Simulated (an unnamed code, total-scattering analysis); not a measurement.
**amorphous As2Se3: neutron diffraction with isotope substitution**

Two samples of amorphous As2Se3 (As 40.0, Se 60.0 atom %; 300 K, fixed volume (mean pressure 0.6 GPa); ρ₀ = 0.0354 Å⁻³) differ only in the isotope of Se: 76Se (b = 12.2 fm) and 82Se (b = 6.34 fm). Other lengths: As 6.58 fm. The data are simulated by ab initio molecular dynamics with the unnamed code (PBE, plane waves, PAW set soft_1, Langevin thermostat, no spin, fixed volume). The average runs over 2.97 ps of 65 atoms, so shells between rare elements are rough. Mean temperature 304 K, largest m.s.d. 0.20 Å², energy drift +1 meV an atom (last third less first, no steady trend), Langevin friction 10 ps⁻¹; the first quarter of the run is discarded. Preparation: atoms packed at random with minimum distances, then 2.4 ps at 1500 K, 2.2 ps at 930 K and 2.2 ps at 500 K with a cheaper basis and a friction of 10 ps⁻¹ (mean temperature of the first stage 1488 K), too short to forget the start in full. So short a stretch relaxes bonds and nearest shells but still remembers its start. It is rigid on the time of the run. Its As–As bonds (1.0 per As) come largely from the quick preparation; the real material is better ordered chemically. A cell quenched within picoseconds keeps more over- and under-coordinated atoms than a real glass or film, so this is a model of such a quench. The partials come from the cell's reciprocal vectors below 4 Å⁻¹ and from g(r) above; absorption, incoherent and inelastic scattering are left out. F(Q) = Σ ci cj bi bj (Sij − 1), in barn per steradian and atom:

```tsv
Q (Å⁻¹)	76Se	82Se	difference
0.6	-0.978	-0.376	-0.602
0.9	-0.861	-0.324	-0.537
1.2	-0.780	-0.279	-0.501
1.5	-0.523	-0.224	-0.299
1.8	-0.275	-0.164	-0.111
2.1	0.366	0.122	0.244
2.4	0.094	0.020	0.073
2.7	-0.010	0.023	-0.033
3.0	-0.140	-0.038	-0.101
3.3	0.128	0.076	0.052
3.6	0.306	0.116	0.190
3.9	0.067	0.019	0.049
4.2	-0.212	-0.093	-0.119
4.5	-0.224	-0.098	-0.126
4.8	-0.077	-0.036	-0.041
5.1	0.014	0.007	0.007
5.4	0.089	0.042	0.047
5.7	0.159	0.071	0.088
6.0	0.093	0.044	0.049
6.3	-0.044	-0.014	-0.030
6.6	-0.080	-0.036	-0.043
6.9	-0.057	-0.034	-0.022
7.2	-0.052	-0.029	-0.023
7.5	-0.022	-0.008	-0.015
7.8	0.027	0.018	0.009
8.1	0.052	0.027	0.024
8.4	0.056	0.027	0.029
8.7	0.038	0.017	0.022
9.0	-0.008	-0.006	-0.002
9.3	-0.048	-0.025	-0.023
9.6	-0.055	-0.027	-0.028
9.9	-0.037	-0.016	-0.021
10.2	0.003	0.004	-0.001
10.5	0.041	0.020	0.021
10.8	0.046	0.022	0.023
```

The first difference in real space, ΔG(r), in barn (from the pair functions, so without the broadening of a finite Q range):

```
r (Å)  first difference G(r)
 1.78                 -0.566
 1.86                 -0.566
 1.94                 -0.566
 2.02                 -0.566
 2.10                 -0.566
 2.18                 -0.565
 2.26                 -0.488
 2.34                  0.195
 2.42                  0.939
 2.50                  0.682
 2.58                  0.131
 2.66                 -0.145
 2.74                 -0.306
 2.82                 -0.367
 2.90                 -0.345
 2.98                 -0.289
 3.06                 -0.221
 3.14                 -0.162
 3.22                 -0.140
 3.30                 -0.037
 3.38                  0.009
 3.46                  0.189
 3.54                  0.272
 3.62                  0.373
 3.70                  0.430
 3.78                  0.469
 3.86                  0.371
 3.94                  0.292
 4.02                  0.185
 4.10                  0.093
 4.18                  0.083
 4.26                  0.046
 4.34                 -0.011
 4.42                 -0.080
 4.50                 -0.072
 4.58                 -0.111
 4.66                 -0.129
 4.74                 -0.157
 4.82                 -0.158
 4.90                 -0.165
 4.98                 -0.151
```

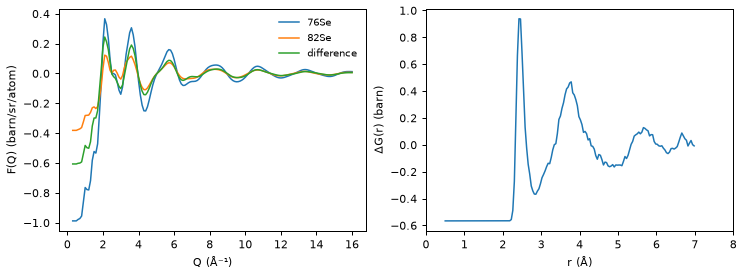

Q: What does the difference say of the neighbours of Se?

Pairs without Se cancel. ΔG(r) = Σ W [g(r) − 1] with W = 2 c(Se) c(j) b(j) Δb, and c(Se)² (b₁² − b₂²) for Se–Se: Se–As 0.1851, Se–Se 0.3911 barn. At small r, ΔG → −ΣW = -0.576; in this finite cell the Se–Se term carries (N − 1)/N with N = 39 atoms of Se, which gives -0.566.

The first feature holds Se–Se (2.40 Å, 0.8 neighbours by the coordinates) and As–Se (2.46 Å, 1.4 neighbours by the coordinates) together, so its area gives only their weighted sum.

Shells of Se from the coordinates: Se–Se at 2.40 Å, 0.8 neighbours to 2.90 Å; As–Se at 2.46 Å, 1.4 neighbours to 2.82 Å, a soft count (first peaks with a usable minimum only).

Measured cost of this study's runs, whether or not they are used above (unnamed code, PBE, As2Se3, 65 atoms, k-mesh 1×1×1), all on 1 × NVIDIA GB200 (shared by up to 3 runs) with 16 threads of Arm Neoverse V2, shared host:

| run | cutoff | wall time |
| --- | --- | --- |
| dynamics of 689 steps | 300 eV | 5.5 min |
| dynamics of 628 steps | 300 eV | 5.4 min |
| dynamics of 621 steps | 300 eV | 4.7 min |
| dynamics of 1500 steps | 420 eV | 16 min |

[Logs are printed without paths, hosts, clocks, repeated set-up lines and the standing remarks that a program may print on its own settings, such as how far it seeks lower states.]
